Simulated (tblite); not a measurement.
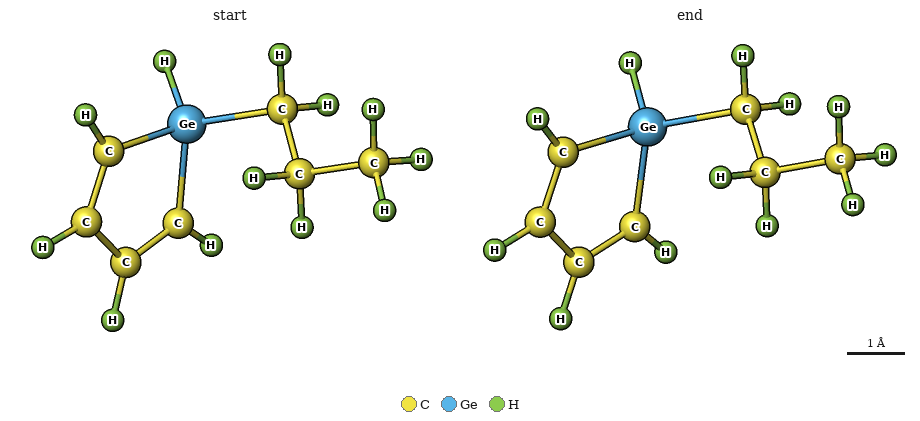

The structure of C$_{7}$H$_{12}$Ge before (left) and after (right) a relaxation, at one scale.

The picture is a ball-and-stick view, seen at a tilt.

All numbers below come from GFN2-xTB geometry optimisation, gas phase in tblite. 

> What changed between the two?

The atom that moves furthest after the best rigid fit is an H atom (0.22 Å). By element the largest moves are H 0.22 Å, C 0.15 Å, Ge 0.06 Å. Among the contacts that change: C–Ge 1.894 → 1.960 Å, C–Ge 1.939 → 1.994 Å, Ge–H 1.560 → 1.516 Å, C–H 1.126 → 1.091 Å. Bond angles that change, for instance: C–Ge–H 115.1° → 110.2°, C–C–H 122.5° → 118.6°, C–Ge–C 111.7° → 115.6°. The energy falls by 0.242 eV in 56 geometry steps. The run took 1.4 s on 1 thread of Intel(R) Xeon(R) Processor @ 2.50GHz (shared host).
